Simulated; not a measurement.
Single-point calculation, with input and output: Si18N24

The run: single-point calculation of Si18N24 (defect cell, 42 atoms in the cell). Method and program: DFT, r2SCAN, PAW, plane waves.

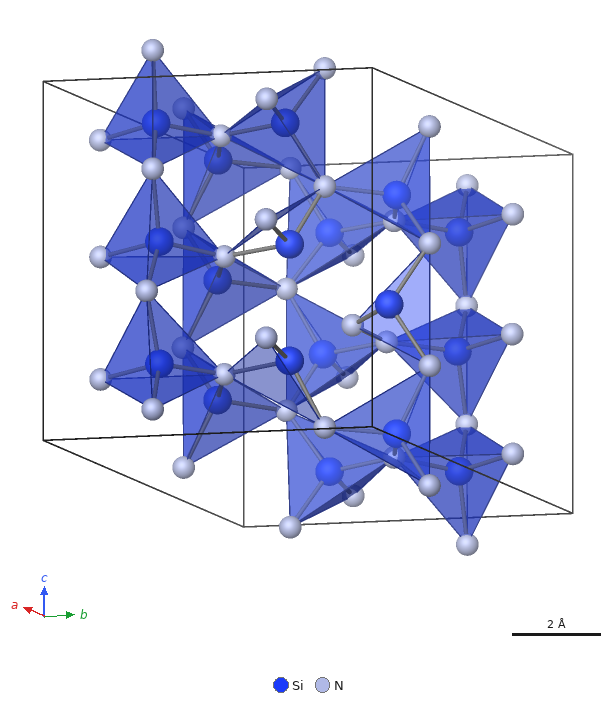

Figure 1. The structure as given in the input (polyhedral view of the cell of the calculation, seen at an oblique angle; polyhedra are completed across the faces of the cell). An atom can appear more than once, as a periodic image.

### Key numbers

```tsv
quantity	value
outcome	converged
electrons treated	192
free energy	−20784.1338 eV
Fermi energy	9.465 eV
largest force (length of the vector)	0.591 eV/Å
hardware	1 × NVIDIA H100 80GB HBM3, 4 threads of AMD EPYC, 45 GiB of memory available, shared host
wall time	3.2 s (CPU time 5.8 s)
peak memory	1.9 GiB
```

The k-point mesh is coarse for a cell of this size, so the results may not be converged.

### Input file
```yaml
crystal:
  lattice:
    - [7.624715, 0.000000, 0.000000]
    - [-3.812357, 6.603197, 0.000000]
    - [0.000000, 0.000000, 8.731299]
  atoms:
    - { symbol: Si, position: [0.178035, 0.762837, 0.083441] }
    - { symbol: Si, position: [0.183828, 0.761382, 0.415999] }
    - { symbol: Si, position: [0.178227, 0.762784, 0.748915] }
    - { symbol: Si, position: [0.230930, 0.401696, 0.083412] }
    - { symbol: Si, position: [0.211497, 0.369877, 0.416096] }
    - { symbol: Si, position: [0.230962, 0.401770, 0.748769] }
    - { symbol: Si, position: [0.599342, 0.830092, 0.083823] }
    - { symbol: Si, position: [0.599827, 0.830471, 0.748451] }
    - { symbol: Si, position: [0.826161, 0.247472, 0.245686] }
    - { symbol: Si, position: [0.826202, 0.247392, 0.586317] }
    - { symbol: Si, position: [0.827778, 0.238159, 0.916049] }
    - { symbol: Si, position: [0.770376, 0.609244, 0.253798] }
    - { symbol: Si, position: [0.771107, 0.609574, 0.578222] }
    - { symbol: Si, position: [0.774717, 0.598176, 0.916010] }
    - { symbol: Si, position: [0.406314, 0.168240, 0.249054] }
    - { symbol: Si, position: [0.406431, 0.168324, 0.583092] }
    - { symbol: Si, position: [0.409287, 0.171755, 0.916062] }
    - { symbol: Si, position: [0.708303, 0.873455, 0.415975] }
    - { symbol: N, position: [0.506810, 0.639871, 0.415645] }
    - { symbol: N, position: [0.339637, 0.664040, 0.086638] }
    - { symbol: N, position: [0.314077, 0.625815, 0.415940] }
    - { symbol: N, position: [0.340025, 0.664194, 0.745524] }
    - { symbol: N, position: [0.664039, 0.345507, 0.251936] }
    - { symbol: N, position: [0.664079, 0.345581, 0.580188] }
    - { symbol: N, position: [0.667699, 0.337302, 0.915947] }
    - { symbol: N, position: [0.341692, 0.025863, 0.082239] }
    - { symbol: N, position: [0.341605, 0.023651, 0.416076] }
    - { symbol: N, position: [0.341869, 0.025900, 0.749916] }
    - { symbol: N, position: [0.973200, 0.316466, 0.081107] }
    - { symbol: N, position: [0.956318, 0.287742, 0.416039] }
    - { symbol: N, position: [0.973200, 0.316399, 0.750950] }
    - { symbol: N, position: [0.707742, 0.677234, 0.080788] }
    - { symbol: N, position: [0.709835, 0.678905, 0.751307] }
    - { symbol: N, position: [0.688324, 0.984792, 0.245543] }
    - { symbol: N, position: [0.688441, 0.984679, 0.586493] }
    - { symbol: N, position: [0.673360, 0.974583, 0.916148] }
    - { symbol: N, position: [0.033636, 0.698144, 0.251384] }
    - { symbol: N, position: [0.034003, 0.697906, 0.580844] }
    - { symbol: N, position: [0.035855, 0.701270, 0.916141] }
    - { symbol: N, position: [0.272845, 0.296142, 0.246283] }
    - { symbol: N, position: [0.273065, 0.296311, 0.585869] }
    - { symbol: N, position: [0.295091, 0.321474, 0.916048] }
  symmetry: { detect: false }
kpoints:
  mp_grid: { grid: [1, 1, 1], shift: [0.25, 0.25, 0.25] }
hamiltonian:
  xc: r2scan
scf:
  occupations: { method: fermi_dirac, width: 0.01 }
output:
  forces: true
  eigenvalues: true
  populations: true
  eigenstates: { kpoints: [[0.25, 0.25, 0.25]], e_range: [-6.0, 6.0], localisation: true }
```

Command:
```bash
dft run in.yaml --threads 4 --pin off --max-ram 42750MiB --runs-dir r --events-out ev --progress --plain --backend cuda --devices 0, --max-vram 37GiB
```

### Log
```
Pseudopotentials: kind: paw
Functional definition: r2SCAN
  parameter k0 = 0.174
  parameter k1 = 0.065
  parameter a1 = 4.9479
  exchange = r2scan_x(k0 = k0, k1 = k1, a1 = a1)
  correlation = r2scan_c
Crystal: 42 atoms, lattice volume = 439.599 Å³
Basis set: ecut = 500 eV, 11095 PW (Γ), exchange–correlation on 240×240×256 points (64 copies of the dense FFT grid, shifted against one another)
Bands: 138, of which v1, the nominal top of the filled ones, is band 96 counted from 1 (95 counted from 0)
Symmetry: 1 space group operations
k-points: 1
Non-local potential: Si, projectors of the file, l = 0: 2, l = 1: 2, l = 2: 2
Non-local potential: N, projectors of the file, l = 0: 2, l = 1: 2, l = 2: 1
PAW form: soft (Blöchl's): semilocal exchange-correlation on the pseudo side does not see the compensation charge
PAW frozen core: Si, regenerated for the run's functional (the file was generated under x = pbe(κ = 0.804, μ = 0.2195149727645171), c = pbe(β = 0.06672455060314922))
PAW frozen core: N, regenerated for the run's functional (the file was generated under x = pbe(κ = 0.804, μ = 0.2195149727645171), c = pbe(β = 0.06672455060314922))
PAW one-centre angular grid: Si, 302 points (default); XC on 160 Gauss nodes
PAW one-centre angular grid: N, 302 points (default); XC on 160 Gauss nodes
Initial density: superposition of atomic densities (neutral atoms: chi_scale 0, normalization atom), corrected by the library's trained network
Initial wavefunctions: pseudopotential atomic-orbital guess
Functional: x = r2scan, c = r2scan; τ floored in thin density (d = 2e-4 eV/Å³)
SCF iter   1: F=—  HF=-20783.001804 eV  |F-HF|=—  |Δ(HF+E_count)|=         —  Δρ=9.71e-3  dr2=4.87e-1  dr2_τ=4.62e0  ethr=1.77e-3  ⟨swp⟩=6.0  Hψ=656  notcnv=0  defer=22
preconditioner: auto → Resta (q_TF=auto, 2.376 Å⁻¹)  ε∞=3.7  [insulator: Δε(μ)=2.460 eV  Ē_g=15.042 eV  σ=0.010 eV  W_gap=1.00  n_scr=96 (ndim 8)  ℏωp=24.5 eV  f_vac=0.025  D(μ)=0.00/eV (n_scr^D=0)  ε∞_Penn≈3.7]
SCF iter   2: F=—  HF=-20784.154067 eV  |F-HF|=—  |Δ(HF+E_count)|=    1.15e0  Δρ=6.18e-3  dr2=1.40e-1  dr2_τ=4.10e-3  ethr=2.54e-4  ⟨swp⟩=3.0  Hψ=269  notcnv=0  defer=35
SCF iter   3: F=—  HF=-20784.134889 eV  |F-HF|=—  |Δ(HF+E_count)|=   1.92e-2  Δρ=1.66e-3  dr2=1.17e-2  dr2_τ=2.61e-3  ethr=7.31e-5  ⟨swp⟩=3.0  Hψ=209  notcnv=0  defer=35
SCF iter   4: F=—  HF=-20784.133220 eV  |F-HF|=—  |Δ(HF+E_count)|=   1.67e-3  Δρ=7.57e-4  dr2=2.70e-3  dr2_τ=5.22e-4  ethr=6.07e-6  ⟨swp⟩=3.0  Hψ=207  notcnv=0  defer=35
SCF iter   5: F=—  HF=-20784.132425 eV  |F-HF|=—  |Δ(HF+E_count)|=   7.94e-4  Δρ=2.12e-4  dr2=1.91e-4  dr2_τ=1.62e-5  ethr=1.41e-6  ⟨swp⟩=2.0  Hψ=201  notcnv=0  defer=35
SCF iter   6: F=—  HF=-20784.133926 eV  |F-HF|=—  |Δ(HF+E_count)|=   1.50e-3  Δρ=1.11e-4  dr2=7.11e-5  dr2_τ=7.81e-6  ethr=9.97e-8  ⟨swp⟩=2.0  Hψ=199  notcnv=0  defer=35
SCF iter   7: F=—  HF=-20784.133821 eV  |F-HF|=—  |Δ(HF+E_count)|=   1.05e-4  Δρ=1.98e-5  dr2=2.44e-6  dr2_τ=1.08e-7  ethr=3.70e-8  ⟨swp⟩=2.0  Hψ=234  notcnv=0  defer=35
SCF iter   8: F=—  HF=-20784.133822 eV  |F-HF|=—  |Δ(HF+E_count)|=   1.47e-6  Δρ=9.76e-6  dr2=4.77e-7  dr2_τ=6.26e-8  ethr=1.27e-9  ⟨swp⟩=2.0  Hψ=199  notcnv=0  defer=35
SCF iter   9: F=-20784.133822 eV  HF=-20784.133822 eV  |F-HF|=7.87e-9  |Δ(HF+E_count)|=   6.56e-9  Δρ=2.58e-6  dr2=3.26e-8  dr2_τ=3.09e-9  ethr=5.21e-11  ⟨swp⟩=21.0  Hψ=902  notcnv=0
SCF 1 converged in 9 iterations: F = -20784.133822 eV  dr2 = 3.26e-8
  greatest PAW one-centre occupation: 0.818 electrons in one spin orbital (limit 2), on the N atom at site 18 (counted from 0), in its partial waves of l = 0
NSCF: frozen V_eff on 1 k-points
SCF converged after 9 iterations
Free energy (F): -20784.133822 eV
Harris-Foulkes:  -20784.133822 eV  (|F-HF|=7.87e-9)
Internal energy: -20784.133822 eV  (E = F + TS)
E sigma→0 (E₀):  -20784.133822 eV
Fermi energy:    9.464677 eV
--- Per-component energies (eV) ---
  E_band       = 86.561895
  E_kinetic    = 4060.576742
  E_local      = -6456.304884  (includes V_loc(G=0)·N_el)
  E_nonlocal   = 1497.625814
  E_hartree    = 2178.613031
  E_xc         = -2406.292814
  E_vxc        = -3001.482260  (∫ρ·V_xc dr)
  E_paw        = -12456.738127  (= ΣΔE_a)
  E_vpaw       = -533.112413  (= ΣTr[D̂ρ^β])
  E_aug_tail   = 0.000525  (compensation charges beyond the density's cutoff)
  E_vtau       = 162.027683  (kinetic-family band-sum trace: ∫τ·v_τ [+ j·A + Jᵃ·Aᵃ] dr)
  E_ewald      = -7199.528765
  E_core_change = -2.085344  (= ΣΔE_core)
  E_smearing   = -0.000000  (= −TS)
  E_closure    = 0.000000  (closes the sum)
  Σ components = -20784.133822   (vs F -20784.133822, Δ=0.00e0)
--- Forces (eV/Å), atoms counted from 1 ---
  atom   1  Si     0.00828068     0.11105480    -0.00593147
  atom   2  Si     0.02424509     0.04771222     0.00630701
  atom   3  Si     0.01178134     0.11541827    -0.00112479
  atom   4  Si    -0.06666209    -0.05369778     0.00284460
  atom   5  Si    -0.08788368     0.17876782     0.00165559
  atom   6  Si    -0.06669323    -0.05389945    -0.00530893
  atom   7  Si     0.06905953    -0.04624270    -0.02645564
  atom   8  Si     0.06792268    -0.04697011     0.01758716
  atom   9  Si     0.06025145    -0.10556786     0.04209252
  atom  10  Si     0.05859040    -0.09953901    -0.03819933
  atom  11  Si     0.00797510    -0.03179484    -0.00080690
  atom  12  Si     0.16543911    -0.03695923    -0.26090352
  atom  13  Si     0.16815748    -0.03890763     0.25844156
  atom  14  Si     0.03413779     0.03875711     0.00957793
  atom  15  Si    -0.09262500     0.00608245    -0.01984656
  atom  16  Si    -0.09114428    -0.00052302     0.01508929
  atom  17  Si    -0.04338920     0.01215730     0.00149952
  atom  18  Si    -0.34377927    -0.34389619     0.00538959
  atom  19  N      0.48124320     0.34353000    -0.00042100
  atom  20  N     -0.01554242     0.01380331    -0.01898455
  atom  21  N     -0.49839580    -0.24783484     0.00327823
  atom  22  N     -0.01182828     0.00931254     0.02007254
  atom  23  N      0.02216140    -0.02353564     0.00584829
  atom  24  N      0.02545124    -0.01636481    -0.00518108
  atom  25  N      0.01802555    -0.00559207     0.00190692
  atom  26  N     -0.04800646     0.05399029     0.01021192
  atom  27  N     -0.02433244     0.02649613    -0.00026782
  atom  28  N     -0.05092631     0.05083686    -0.00887032
  atom  29  N     -0.05056246    -0.08854772     0.00372440
  atom  30  N     -0.02621096     0.05874395    -0.00019229
  atom  31  N     -0.05001686    -0.08480464    -0.00264625
  atom  32  N      0.02471389     0.01187126     0.01184776
  atom  33  N      0.00747804    -0.00388977    -0.01652569
  atom  34  N      0.09960586     0.01936707     0.03643279
  atom  35  N      0.08752961     0.02212095    -0.03554902
  atom  36  N      0.01742147    -0.02701790    -0.00327457
  atom  37  N      0.05367699     0.05690450    -0.01454779
  atom  38  N      0.04957187     0.06414364     0.01262839
  atom  39  N      0.04195794     0.01642274     0.00056712
  atom  40  N     -0.00020140     0.03504364     0.02631348
  atom  41  N     -0.00244926     0.03573898    -0.02707840
  atom  42  N     -0.03399296     0.02728427    -0.00119790
  max |Σ_I F_I| component: 3.53e-5 eV/Å
--- Band table (eV) ---
  k-point 0: bands = ["-11.7155", "-10.4806", "-10.1002", "-9.9691", "-9.7226", "-9.4631", "-9.2637", "-8.8969", "-8.8074", "-8.5567", "-8.5209", "-8.3698", "-8.1952", "-8.0449", "-7.9118", "-7.7957", "-7.6840", "-7.5783", "-7.5202", "-7.4565", "-7.4273", "-7.3416", "-7.3245", "-5.1177", "-1.9002", "-1.5123", "-1.2265", "-1.1807", "-0.9223", "-0.7124", "-0.6565", "-0.4603", "-0.2571", "-0.1660", "0.0031", "0.2314", "0.5859", "0.8805", "0.9607", "1.0750", "1.2960", "1.3061", "1.5550", "1.6773", "1.7218", "2.0299", "2.0707", "2.2331", "2.3114", "2.4523", "2.6934", "2.7785", "2.8575", "2.9369", "2.9975", "3.0764", "3.1795", "3.2534", "3.2936", "3.3646", "3.4313", "3.5798", "3.6514", "3.7188", "3.8826", "4.0350", "4.2066", "4.3161", "4.4160", "4.4863", "4.7235", "4.7884", "4.9053", "4.9908", "5.2346", "5.3781", "5.5010", "5.6645", "5.9006", "5.9516", "6.0375", "6.1810", "6.3038", "6.3633", "6.4884", "6.5584", "6.6556", "6.7212", "6.8411", "6.9082", "7.0510", "7.1717", "7.2611", "7.3837", "7.6586", "8.3711", "10.5583", "11.2869", "13.3456", "13.5893", "13.7493", "13.8425", "13.8645", "14.0646", "14.1199", "14.3063", "14.4344", "14.5319", "14.6749", "14.8104", "14.8293", "14.9385", "14.9799", "15.1426", "15.3202", "15.3984", "15.5316", "15.6533", "15.7458", "15.8407", "15.9659", "16.0747", "16.0941", "16.2420", "16.3215", "16.3947", "16.5361", "16.6588", "16.7628", "16.9255", "17.1117", "17.2793", "17.3409", "17.4792", "17.6261", "17.6768", "17.8167", "17.9452"]
--- Löwdin populations: 42 sites ---
  site symbol       q [e]
     0     Si      2.5082
     1     Si      2.5344
     2     Si      2.5061
     3     Si      2.4936
     4     Si      2.4745
     5     Si      2.4944
     6     Si      2.4898
     7     Si      2.4892
     8     Si      2.4946
     9     Si      2.4946
    10     Si      2.5016
    11     Si      2.8303
    12     Si      2.8327
    13     Si      2.4937
    14     Si      2.4950
    15     Si      2.4956
    16     Si      2.4924
    17     Si      2.8225
    18      N      5.5691
    19      N      6.0089
    20      N      5.6473
    21      N      6.0091
    22      N      5.9822
    23      N      5.9817
    24      N      6.0227
    25      N      6.0095
    26      N      6.0044
    27      N      6.0089
    28      N      6.0146
    29      N      6.0212
    30      N      6.0147
    31      N      6.0000
    32      N      5.9981
    33      N      5.9768
    34      N      5.9779
    35      N      6.0089
    36      N      5.9900
    37      N      5.9897
    38      N      6.0092
    39      N      6.0053
    40      N      6.0052
    41      N      6.0037
  spilling = 0.014571 (of n_electrons = 192.000000)
```

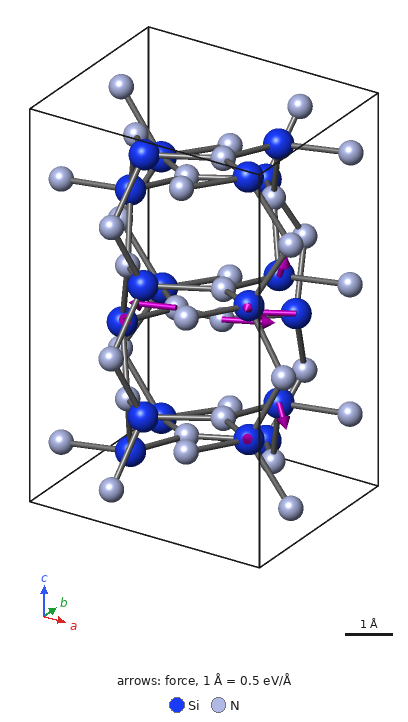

Figure 2. Forces on the atoms as pink arrows (ball-and-stick view of the cell of the calculation, seen slightly off an axis); the smallest are left out. The largest act on N19 (0.59 eV/Å); N21 (0.56 eV/Å); Si18 (0.49 eV/Å); Si12, Si13 (0.31 eV/Å), among others. Atoms are counted from 1 in the order of the input and aren't labelled in the picture. 
